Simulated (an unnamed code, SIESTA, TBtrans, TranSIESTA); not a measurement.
# Green-function transport: Rh(111) with the stacking steps - -, part 2 of 3

A study of how the conductance of Rh(111) with the stacking steps - - changes with the level of theory. The current runs along the third cell vector; the first and last atoms are layers of the leads.

SIESTA 5.4.2, TranSIESTA 5.4.2, TBtrans 5.4.2 and the unnamed code; PBE, numerical atomic orbitals (DZP), PseudoDojo norm-conserving files converted to PSML; other levels are named step by step (the session's first sound run).

So far. Step 2 (The electrode): SIESTA lists orbital radii in bohr. The longest on the lead's atoms, 7.30 bohr, is 3.86 Å, so two such orbitals overlap up to 7.72 Å; the nearest atoms of layers two apart are 8.98 Å apart. The projectors of the pseudopotentials let the Hamiltonian reach a little farther than the overlap. Step 3 (The junction at zero bias, case PBE, DZP): The open region is not held to a fixed charge; it ends 8.2e-5 electron under neutrality, which is small.

### Step 4. Transmission at zero bias, case PBE, DZP

This step: PBE, numerical atomic orbitals (DZP), PseudoDojo norm-conserving files converted to PSML; open system by non-equilibrium Green functions (TBtrans 5.4.2).

T(E) comes from the Green function of the saved Hamiltonian with both leads attached, energy by energy.

TBT.fdf reads:

```
TS.Voltage 0 eV
%block TBT.k
  18 0 0 0.0
  0 18 0 0.0
  0 0 1 0.0
%endblock TBT.k
%block TBT.Contour.line
  from -1.02 eV to 1.02 eV
  delta 0.04 eV
  method mid-rule
%endblock TBT.Contour.line
TBT.T.Bulk true
TBT.DOS.Gf true
TBT.T.Eig 0
TBT.Elecs.Eta 0.0001 eV
%include DEV.fdf
```

The run is started by

```console
> OMP_NUM_THREADS=1 mpirun -n 4 tbtrans TBT.fdf > dzp.tbt0.out
```

Numbers of over 12 decimals in the logs are rounded to 6 here.

The log of the run:

```text
[set-up: chosen lines alone; mixer, timer, moment and ruler lines and repeats of a warning are left out throughout]
                           *  WELCOME TO TBtrans  *
reinit: Reading from file TBT.fdf
reinit: System Label: DEV
tbt: Number of transport k-points = 164
tbt: Electronic temperature (reference)             =  300.0000 K
tbt: No applied bias
tbt:           >> Electrodes <<
tbt: >> Left
tbt:   Chemical shift                               =    0.000000 eV
tbt:   Electronic temperature                       =  300.000000 K
tbt:   Electrode self-energy imaginary Eta          =  0.1000E-03 eV
tbt: >> Right
tbt:   Chemical shift                               =    0.000000 eV
tbt:   Electronic temperature                       =  300.000000 K
tbt:   Electrode self-energy imaginary Eta          =  0.1000E-03 eV
ts:              >> TBtrans contour <<
 Left principal cell is perfect!
 Right principal cell is perfect!
Region (10): [A]-device
  [ 4 -- 13 ]
  [ 1 -- 3 ]
  [ 4 -- 6 ]
  [ 14 -- 16 ]
  [ 11 -- 13 ]
Region (5): [TRI] device region
tbt: Estimated file size of DEV.TBT.nc: 9.805 MB
[...]
Currents (ensure entire Fermi function window):
Left -> Right, V [V] / I [A]:  0.00000     V /  0.00000     A
Left -> Right, V [V] / P [W]:  0.00000     V /  0.00000     W
```

This step gave:

* transmission at the Fermi level: 1.546
* open channels of the lead: 1.777
* conductance: 1.574 G₀
* conductance per area: 1.92e15 S/m²

One spin. Table of transmission by energy, zero at the Fermi level:

```tsv
energy (eV)	transmission
-1.000	1.36
-0.920	1.42
-0.840	1.33
-0.680	1.31
-0.520	1.42
-0.400	1.48
-0.240	1.46
-0.080	1.53
0.000	1.55
0.080	1.68
0.120	1.72
0.240	1.57
0.400	1.29
0.520	0.995
0.680	0.72
0.840	0.505
1.000	0.534
```

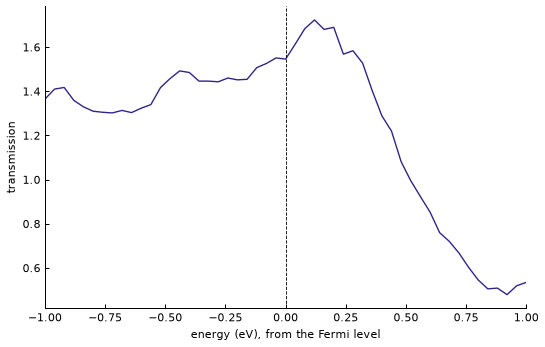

Transmission, plotted against energy.

At the mean Fermi level; k in fractions of b1, b2. Transmission by k, the first 40 of 164 rows:

```tsv
k1	k2	weight	t
-0.4444	3.46e-17	0.006173	2.855
-0.3889	-1.04e-17	0.006173	1.924
-0.3333	-5.46e-19	0.006173	1.187
-0.2778	7.43e-18	0.006173	1.958
-0.2222	1.73e-17	0.006173	1.978
-0.1667	-2.73e-19	0.006173	1.97
-0.1111	8.65e-18	0.006173	1.94
-0.05556	4.33e-18	0.006173	1.918
0	0	0.003086	2.974
0.5	-5.15e-18	0.003086	2.961
-0.4444	0.05556	0.006173	1.919
-0.3889	0.05556	0.006173	1.421
-0.3333	0.05556	0.006173	2.908
-0.2778	0.05556	0.006173	1.122
-0.2222	0.05556	0.006173	1.929
-0.1667	0.05556	0.006173	1.92
-0.1111	0.05556	0.006173	1.894
-0.05556	0.05556	0.006173	1.881
0	0.05556	0.006173	1.918
0.05556	0.05556	0.006173	1.918
0.1111	0.05556	0.006173	1.881
0.1667	0.05556	0.006173	1.894
0.2222	0.05556	0.006173	1.92
0.2778	0.05556	0.006173	1.929
0.3333	0.05556	0.006173	1.122
0.3889	0.05556	0.006173	2.908
0.4444	0.05556	0.006173	1.421
0.5	0.05556	0.006173	1.919
-0.4444	0.1111	0.006173	0.9956
-0.3889	0.1111	0.006173	1.136
-0.3333	0.1111	0.006173	1.35
-0.2778	0.1111	0.006173	1.936
-0.2222	0.1111	0.006173	1.337
-0.1667	0.1111	0.006173	1.805
-0.1111	0.1111	0.006173	1.837
-0.05556	0.1111	0.006173	1.894
0	0.1111	0.006173	1.94
0.05556	0.1111	0.006173	1.881
0.1111	0.1111	0.006173	1.94
0.1667	0.1111	0.006173	1.894
```

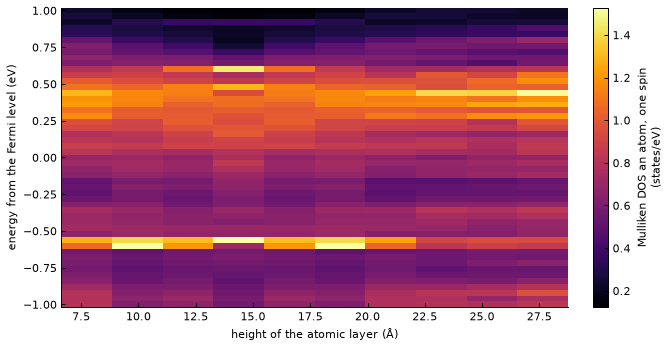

Mulliken DOS an atom, one spin over height of the atomic layer and energy from the Fermi level.

One spin. Table of open channels of the lead by energy, zero at the Fermi level:

```tsv
energy (eV)	open channels of the lead
-1.000	1.88
-0.800	1.72
-0.600	1.74
-0.400	1.85
-0.200	1.68
0.000	1.78
0.200	2.02
0.400	1.85
0.600	1.26
0.800	0.946
1.000	0.620
```

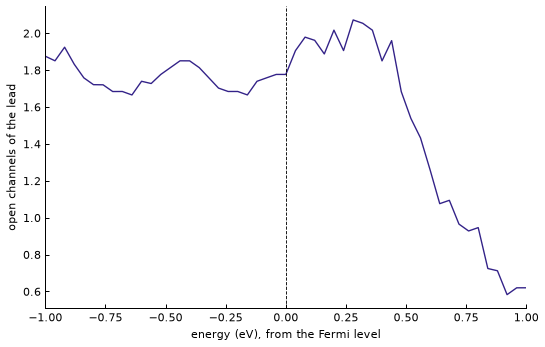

Open channels of the lead against energy.

The density of states, device has structure finer than the step of the table below, so its rows give means over 0.2 eV, whole bins alone (the curve runs from -1 to 1 eV). Peaks (eV: height): -0.56: 12.3, 0.44: 12.4.

One spin; device region. Table of density of states, device by energy, zero at the Fermi level; means over each step:

```tsv
energy (eV)	density of states, device (states/eV)
-0.8	5.84
-0.6	8.29
-0.4	6.80
-0.2	5.87
0.0	7.44
0.2	9.10
0.4	11.2
0.6	7.91
0.8	4.13
```

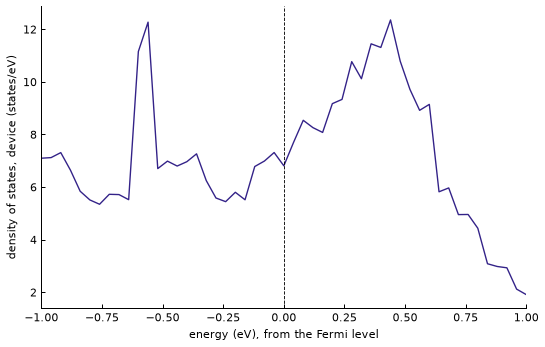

Density of states, device, plotted against energy.

The conductance is 1.57 G0. By hand: With G0 = 2e²/h = 77.48 µS, G = 1.57 × 77.48 µS = 122 µS, a resistance of 8.20 kΩ a cell. Per area that is a resistance of 5.2e-4 Ω µm², or 0.0711 fΩ m² once the contact resistance of the lead's 1.822 channels (thermal mean) is taken off.

### Step 5. The same cell by plane waves

This step: PBE, plane waves with PAW; transmission by layers (unnamed code).

Plane waves have no basis tied to the atoms, so this run checks the orbital bases from outside. It uses PAW potentials and a periodic cell whose end atoms stand for the leads. Level: PBE, plane waves with PAW; transmission by layers.

input.yaml reads:

```yaml
crystal:
  lattice:
    - [2.7082189719, 0.0, 0.0]
    - [1.354109486, 2.3453864287, 0.0]
    - [0.0, 0.0, 35.3800244959]
  atoms:
    - { symbol: Rh, position: [0.0, 0.0, 0.03125] }
    - { symbol: Rh, position: [0.333333333, 0.333333333, 0.09375] }
    - { symbol: Rh, position: [0.666666667, 0.666666667, 0.15625] }
    - { symbol: Rh, position: [0.0, 0.0, 0.21875] }
    - { symbol: Rh, position: [0.333333333, 0.333333333, 0.28125] }
    - { symbol: Rh, position: [0.666666667, 0.666666667, 0.34375] }
    - { symbol: Rh, position: [0.333333333, 0.333333333, 0.40625] }
    - { symbol: Rh, position: [0.0, 0.0, 0.46875] }
    - { symbol: Rh, position: [0.333333333, 0.333333333, 0.53125] }
    - { symbol: Rh, position: [0.666666667, 0.666666667, 0.59375] }
    - { symbol: Rh, position: [0.0, 0.0, 0.65625] }
    - { symbol: Rh, position: [0.333333333, 0.333333333, 0.71875] }
    - { symbol: Rh, position: [0.666666667, 0.666666667, 0.78125] }
    - { symbol: Rh, position: [0.0, 0.0, 0.84375] }
    - { symbol: Rh, position: [0.333333333, 0.333333333, 0.90625] }
    - { symbol: Rh, position: [0.666666667, 0.666666667, 0.96875] }
kpoints:
  mp_grid: { grid: [10, 10, 1] }
hamiltonian:
  xc: pbe
scf:
  occupations: { method: fermi_dirac, width: 0.05 }
output:
  transmission: { leads: [[0, 3]], e_range: [-1.0, 1.0], de: 0.04, kmesh: [18, 18] }
  write_potential: true
  write_density: true
  volumetric_format: npy
```

The run is started by

```console
> dft run input.yaml --threads 4 --pin off --max-ram 16384MiB --backend cpu --events-out ev --progress --plain --runs-dir out
```

The log of the run:

```text
Engine: dft, aarch64-unknown-linux-gnu
Pseudopotentials: kind: paw
Pseudopotential: Rh, paw, valence charge 17, recommended cutoff 420 eV (normal), Rh.paw
Functional definition: PBE
  parameter kappa = 0.804
  parameter beta = 0.066725
  exchange = pbe_x(kappa = kappa, mu = beta*pi^2/3)
  correlation = pbe_c(beta = beta)
Crystal: 16 atoms, lattice volume = 224.728 Å³
Basis set: ecut = 420 eV, 4457 PW (Γ)
Bands: 164, of which v1, the nominal top of the filled ones, is band 136 counted from 1 (135 counted from 0)
Symmetry: 12 space group operations
Space group: P-3m1 (ITA 164), of the structure as read, at distance tolerance 6.1e-5 Å
k-points: 14 of 100
Non-local potential: Rh, projectors of the file, l = 0: 3, l = 1: 2, l = 2: 2, l = 3: 1
PAW form: soft (Blöchl's): semilocal exchange-correlation on the pseudo side does not see the compensation charge
PAW one-centre angular grid: Rh, 590 points (default); XC on 64 Gauss nodes
Initial density: superposition of atomic densities (neutral atoms: chi_scale 0, normalization atom), corrected by the library's trained network
Initial wavefunctions: pseudopotential atomic-orbital guess
Functional: x = pbe(κ = 0.804, μ = 0.219515), c = pbe(β = 0.066725)
SCF iter   1: F=—  HF=-102446.347941 eV  |F-HF|=—  |Δ(HF+E_count)|=         —  Δρ=9.65e-3  dr2=1.19e1  ethr=1.77e-3  ⟨swp⟩=5.1  Hψ=6967  notcnv=0  defer=69
preconditioner: auto → Kerker (q_TF=auto, 2.817 Å⁻¹)  [metal: Δε(μ)=0.013 eV  Ē_g=6.341 eV  σ=0.050 eV  W_gap=0.07  n_scr=84 (ndim 8)  ℏωp=29.7 eV  f_vac=0.000  D(μ)=23.64/eV (n_scr^D=282)]
SCF iter   2: F=—  HF=-102446.343254 eV  |F-HF|=—  |Δ(HF+E_count)|=   4.69e-3  Δρ=4.51e-3  dr2=3.68e0  ethr=1.77e-3  ⟨swp⟩=1.1  Hψ=2649  notcnv=0  defer=67
SCF iter   3: F=—  HF=-102446.338734 eV  |F-HF|=—  |Δ(HF+E_count)|=   4.52e-3  Δρ=6.92e-4  dr2=2.05e-1  ethr=1.35e-3  ⟨swp⟩=1.0  Hψ=2193  notcnv=0  defer=86
SCF iter   4: F=—  HF=-102446.337879 eV  |F-HF|=—  |Δ(HF+E_count)|=   8.55e-4  Δρ=2.58e-4  dr2=1.42e-2  ethr=7.55e-5  ⟨swp⟩=1.0  Hψ=2193  notcnv=0  defer=101
SCF iter   5: F=—  HF=-102446.337828 eV  |F-HF|=—  |Δ(HF+E_count)|=   5.07e-5  Δρ=7.62e-5  dr2=2.83e-4  ethr=5.22e-6  ⟨swp⟩=1.0  Hψ=2193  notcnv=0  defer=101
SCF iter   6: F=—  HF=-102446.337816 eV  |F-HF|=—  |Δ(HF+E_count)|=   1.25e-5  Δρ=2.12e-5  dr2=8.16e-6  ethr=1.04e-7  ⟨swp⟩=1.0  Hψ=2193  notcnv=0  defer=101
SCF iter   7: F=—  HF=-102446.338225 eV  |F-HF|=—  |Δ(HF+E_count)|=   4.09e-4  Δρ=7.36e-6  dr2=1.75e-6  ethr=3.00e-9  ⟨swp⟩=1.1  Hψ=2220  notcnv=0  defer=101
SCF iter   8: F=—  HF=-102446.338225 eV  |F-HF|=—  |Δ(HF+E_count)|=   1.80e-9  Δρ=2.22e-6  dr2=2.37e-7  ethr=6.42e-10  ⟨swp⟩=1.0  Hψ=2193  notcnv=0  defer=101
SCF iter   9: F=-102446.338224 eV  HF=-102446.338225 eV  |F-HF|=5.11e-8  |Δ(HF+E_count)|=  3.78e-10  Δρ=8.01e-7  dr2=5.15e-8  ethr=3.68e-11  ⟨swp⟩=7.2  Hψ=3791  notcnv=0
SCF 1 converged in 9 iterations: F = -102446.338224 eV  dr2 = 5.15e-8
  greatest PAW one-centre occupation: 1.000 electrons in one spin orbital (limit 2), on the Rh atom at site 10 (counted from 0), in its partial waves of l = 0
transmission: 241 of 2405 steps passed
transmission: 481 of 2405 steps passed
[...]
transmission: 2405 of 2405 steps passed
SCF converged after 9 iterations
Free energy (F): -102446.338224 eV
Harris-Foulkes:  -102446.338225 eV  (|F-HF|=5.11e-8)
Internal energy: -102446.147367 eV  (E = F + TS)
E sigma→0 (E₀):  -102446.242796 eV
Entropy (-TS):   -0.190857 eV (-11.929 meV/atom)
Fermi energy:    21.816962 eV
--- Per-component energies (eV) ---
  E_band       = -1506.041989
  E_kinetic    = 9165.206449
  E_local      = -25431.979285  (includes V_loc(G=0)·N_el)
  E_nonlocal   = 5672.790967
  E_hartree    = 8939.262590
  E_xc         = -3548.278938
  E_vxc        = -4454.245792  (∫ρ·V_xc dr)
  E_paw        = -57389.799103  (= ΣΔE_a)
  E_vpaw       = -4336.354316  (= ΣTr[D̂ρ^β])
  E_aug_tail   = 0.013957  (compensation charges beyond the density's cutoff)
  E_ewald      = -39853.364005
  E_smearing   = -0.190857  (= −TS)
  E_closure    = -0.000000  (closes the sum)
  Σ components = -102446.338224   (vs F -102446.338224, Δ=0.00e0)
--- Band table (eV; the first three rows and the last of 14) ---
  k-point 0: bands = [... 132 lower, 20.7532, 20.7961, 20.7961, 20.8135, 20.8135, 20.8296, 20.8296, 20.9893, ... 24 higher]
  k-point 1: bands = [... 132 lower, 20.5620, 20.5967, 20.6807, 20.6990, 20.7138, 20.7726, 20.8847, 20.9308, ... 24 higher]
  k-point 2: bands = [... 132 lower, 20.3543, 20.4383, 20.5684, 20.6631, 20.6964, 20.8309, 20.9134, 21.0522, ... 24 higher]
  k-point 13: bands = [... 132 lower, 21.9036, 22.0220, 22.0367, 22.1145, 22.1464, 22.1512, 22.1580, 22.2015, ... 24 higher]
--- Transmission ---
  basis      : 55 plane waves across, 65 finite elements along
  points     : 37, standing for a mesh of 18 x 18
  energies   : 51 from -1.000000 to 1.000000 eV about the Fermi level, 0.040000 eV apart; the leads are filled to 0.000000 eV, and channels, transmission and decay are at 0.000000 eV
  crystal 0  : Rh3, at the sites [0, 3], period 6.6338 Å, over 33.17 Å; its Hamiltonian steps by up to 3.2 meV
    offset         : up to 0.0000 Å between an atom of the period and one for which it stands
    channels       : 1.740741e0 a spin
    conductance    : none, the energies end too early or step too widely for 300 K: set another output.transmission.e_range or a lower de, or, where they end at an eighth of basis.ecutwfc, a higher one
  junction   : crystal 0 to crystal 0, -2.91 to 25.84 Å
    transmission   : 1.479742e0 a spin
    conductance    : none, the energies end too early or step too widely for 300 K: set another output.transmission.e_range or a lower de, or, where they end at an eighth of basis.ecutwfc, a higher one
```

Wall time 1.9 min (4 threads); peak memory 1.1 GiB; 3.9 min of CPU time.

This step gave:

```yaml
free_energy: -102446.3382 eV
transmission_at_the_fermi_level: 1.480
```

One spin. The transmission by energy, zero at the Fermi level:

```tsv
energy (eV)	transmission
-1.000	1.35
-0.960	1.39
-0.800	1.28
-0.600	1.28
-0.400	1.46
-0.200	1.43
0.000	1.48
0.120	1.70
0.200	1.69
0.400	1.33
0.600	0.935
0.800	0.569
1.000	0.533
```

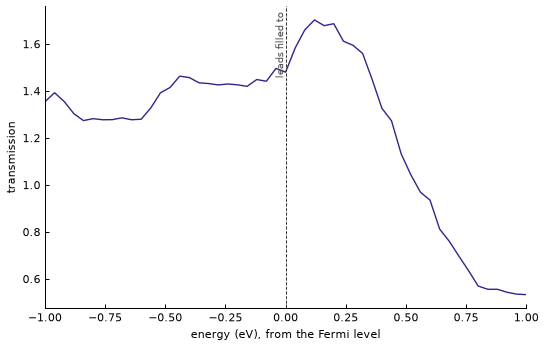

Transmission, plotted against energy.

One spin. The open channels of the lead by energy, zero at the Fermi level:

```tsv
energy (eV)	open channels of the lead
-1.000	1.84
-0.920	1.89
-0.800	1.69
-0.720	1.67
-0.600	1.70
-0.520	1.78
-0.400	1.81
-0.320	1.78
-0.200	1.63
-0.120	1.69
0.000	1.74
0.120	1.96
0.200	1.94
0.320	2.04
0.400	1.93
0.480	1.72
0.600	1.43
0.720	0.966
0.800	1.01
0.880	0.824
1.000	0.639
```

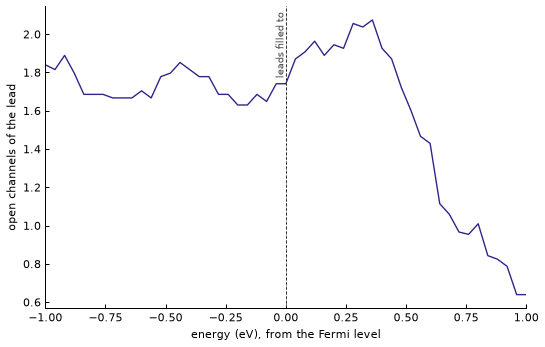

Open channels of the lead, plotted against energy.

The transmission at the Fermi level is 1.48.

At the Fermi level the transmission is 1.48.

### Step 6. The junction at zero bias, case functional LDA

This step: LDA, numerical atomic orbitals (DZP), PseudoDojo norm-conserving files converted to PSML; open system by non-equilibrium Green functions (TranSIESTA 5.4.2).

Changed here: functional LDA. The functional moves the levels of the channel against the Fermi level. The electrode was run again at this level first.

DEV.fdf reads:

```
SystemLabel DEV
NumberOfAtoms 16
NumberOfSpecies 1
%block ChemicalSpeciesLabel
  1 45 Rh
%endblock ChemicalSpeciesLabel
LatticeConstant 1.0 Ang
%block LatticeVectors
  2.708219 0.000000 0.000000
  1.354109 2.345386 0.000000
  0.000000 0.000000 35.380024
%endblock LatticeVectors
AtomicCoordinatesFormat Ang
%block AtomicCoordinatesAndAtomicSpecies
  0.000000 0.000000 1.105626 1
  1.354109 0.781795 3.316877 1
  2.708219 1.563591 5.528129 1
  0.000000 0.000000 7.739380 1
  1.354109 0.781795 9.950632 1
  2.708219 1.563591 12.161883 1
  1.354109 0.781795 14.373135 1
  0.000000 0.000000 16.584386 1
  1.354109 0.781795 18.795638 1
  2.708219 1.563591 21.006890 1
  0.000000 0.000000 23.218141 1
  1.354109 0.781795 25.429393 1
  2.708219 1.563591 27.640644 1
  0.000000 0.000000 29.851896 1
  1.354109 0.781795 32.063147 1
  2.708219 1.563591 34.274399 1
%endblock AtomicCoordinatesAndAtomicSpecies
XC.Functional LDA
XC.Authors PW92
PAO.BasisSize DZP
PAO.EnergyShift 0.01 Ry
PAO.SplitNorm 0.15
Mesh.Cutoff 300 Ry
ElectronicTemperature 300 K
Spin non-polarized
MaxSCFIterations 200
SCF.MustConverge true
SCF.DM.Tolerance 0.002
SCF.H.Tolerance 0.03 eV
TS.SCF.DM.Tolerance 0.0001
TS.SCF.H.Tolerance 2.205e-04 Ry
SCF.Mixer.Method Pulay
SCF.Mixer.Weight 0.05
SCF.Mixer.History 10
WriteMullikenPop 1
%block kgrid.MonkhorstPack
  10 0 0 0.0
  0 10 0 0.0
  0 0 2 0.0
%endblock kgrid.MonkhorstPack
%block TS.Elecs
  Left
  Right
%endblock TS.Elecs
%block TS.Elec.Left
  HS ELEC.TSHS
  DM-init bulk
  chemical-potential Left
  semi-inf-direction -A3
  electrode-position 1
  bulk true
  Eta 0.0001 eV
  Out-of-core true
  tbt.Out-of-core false
%endblock TS.Elec.Left
%block TS.Elec.Right
  HS ELEC.TSHS
  DM-init bulk
  chemical-potential Right
  semi-inf-direction +A3
  electrode-position end -1
  bulk true
  Eta 0.0001 eV
  Out-of-core true
  tbt.Out-of-core false
%endblock TS.Elec.Right
%block TS.ChemPots
  Left
  Right
%endblock TS.ChemPots
%block TS.ChemPot.Left
  mu V/2
  contour.eq
    begin
      C-Left
      T-Left
    end
%endblock TS.ChemPot.Left
%block TS.Contour.C-Left
  part circle
  from -100.0 eV + V/2 to -10 kT + V/2
  points 40
  method g-legendre
%endblock TS.Contour.C-Left
%block TS.Contour.T-Left
  part tail
  from prev to inf
  points 10
  method g-fermi
%endblock TS.Contour.T-Left
%block TS.ChemPot.Right
  mu -V/2
  contour.eq
    begin
      C-Right
      T-Right
    end
%endblock TS.ChemPot.Right
%block TS.Contour.C-Right
  part circle
  from -100.0 eV - V/2 to -10 kT - V/2
  points 40
  method g-legendre
%endblock TS.Contour.C-Right
%block TS.Contour.T-Right
  part tail
  from prev to inf
  points 10
  method g-fermi
%endblock TS.Contour.T-Right
TS.Elecs.Neglect.Principal true
TS.Contours.Eq.Pole 2.5 eV
%block TS.Contours.nEq
  neq
%endblock TS.Contours.nEq
%block TS.Contour.nEq.neq
  part line
  from -|V|/2 - 5 kT to |V|/2 + 5 kT
  delta 0.02 eV
  method mid-rule
%endblock TS.Contour.nEq.neq
Diag.ParallelOverK true
SaveElectrostaticPotential true
DM.UseSaveDM true
SolutionMethod transiesta
TS.Voltage 0 eV
TS.SCF.dQ.Converge false
TS.Contours.nEq.Eta 0.005 eV
```

The run is started by

```console
> OMP_NUM_THREADS=1 mpirun -n 4 siesta DEV.fdf > lda.scf0.out
```

The log of the run:

```text
[...]
initatomlists: Number of atoms, orbitals, and projectors:     16   304   288
siesta: k-grid: Number of k-points = 116
ts: Voltage                                         =    0.0000 Volts
Attempting to read DM, EDM from TSDE file... Failed...
Attempting to read DM from file... Failed...
InitMesh: MESH = 30 x 30 x 384 = 345600
[...]
iscf     Eharris(eV)        E_KS(eV)     FreeEng(eV)     dDmax    Ef(eV) dHmax(eV)
[...]
ts-scf:   16   -58475.257664   -58475.259065   -58475.259065  0.000110 -4.669275  0.011266
[...]
ts-scf:   18   -58475.243228   -58475.244184   -58475.244184  0.000079 -4.669275  0.003562
ts-q:   169.451    50.452     0.549    50.452     0.548 -0.194E-03
ts-scf:   19   -58475.242834   -58475.243478   -58475.243478  0.000047 -4.669275  0.002915
[...]
SCF Convergence by DM+H criterion
max |DM_out - DM_in|         :     0.0000465207
max |H_out - H_in|      (eV) :     0.0029151027
     Q(TS) - Q(dev)          :    -0.0001936638
SCF cycle converged after 19 iterations
Total charge                  [Q]  :    271.99981
Excess charge                [dQ]  : -1.93664E-04
siesta:         Total =  -51064.637218
siesta:         Fermi =      -4.669275
Job completed
```

The open region is not held to a fixed charge; it ends 1.9e-4 electron under neutrality, which is small.

### Step 7. Transmission at zero bias, case functional LDA

This step: LDA, numerical atomic orbitals (DZP), PseudoDojo norm-conserving files converted to PSML; open system by non-equilibrium Green functions (TBtrans 5.4.2).

TBT.fdf is that of step 4.

The run is started by

```console
> OMP_NUM_THREADS=1 mpirun -n 4 tbtrans TBT.fdf > lda.tbt0.out
```

The log of the run:

```text
[set-up: chosen lines alone; mixer, timer, moment and ruler lines and repeats of a warning are left out throughout]
                           *  WELCOME TO TBtrans  *
reinit: Reading from file TBT.fdf
reinit: System Label: DEV
tbt: Number of transport k-points = 164
tbt: Electronic temperature (reference)             =  300.0000 K
tbt: No applied bias
tbt:           >> Electrodes <<
tbt: >> Left
tbt:   Chemical shift                               =    0.000000 eV
tbt:   Electronic temperature                       =  300.000000 K
[...]
tbt:   Electronic temperature                       =  300.000000 K
tbt:   Electrode self-energy imaginary Eta          =  0.1000E-03 eV
ts:              >> TBtrans contour <<
 Left principal cell is perfect!
 Right principal cell is perfect!
Region (10): [A]-device
  [ 4 -- 13 ]
  [ 1 -- 3 ]
  [ 4 -- 6 ]
  [ 14 -- 16 ]
  [ 11 -- 13 ]
Region (5): [TRI] device region
tbt: Estimated file size of DEV.TBT.nc: 9.805 MB
[...]
Currents (ensure entire Fermi function window):
Left -> Right, V [V] / I [A]:  0.00000     V /  0.00000     A
Left -> Right, V [V] / P [W]:  0.00000     V /  0.00000     W
```

One spin. The transmission by energy, zero at the Fermi level:

```tsv
energy (eV)	transmission
-1.000	1.36
-0.800	1.29
-0.600	1.32
-0.400	1.45
-0.200	1.44
0.000	1.55
0.120	1.72
0.200	1.72
0.400	1.36
0.600	0.881
0.800	0.551
1.000	0.536
```

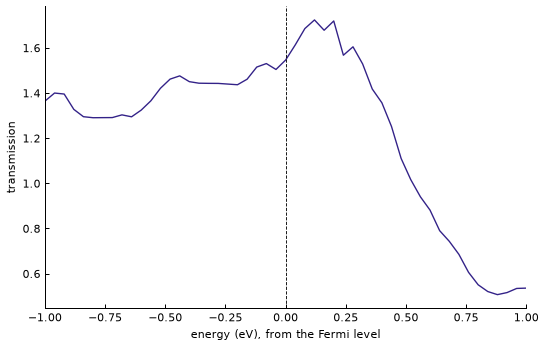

Transmission against energy.

The conductance is 1.56 G0, 0.63 % under that of the case PBE, DZP. Per area that is a resistance of 5.2e-4 Ω µm², or 0.0733 fΩ m² once the contact resistance of the lead's 1.818 channels (thermal mean) is taken off.

(Part 2 of 3 ends here.)

[Logs are printed without paths, hosts, clocks, repeated set-up lines and the standing remarks that a program may print on its own settings, such as how far it seeks lower states.]

[Hosts, paths, dates, database ids (printed as entryN), source tags and the programs' standing remarks are cut or masked in the printed files.]

[The hand estimate by Mott's formula is printed only where it lies within 25 % of the full integral.]
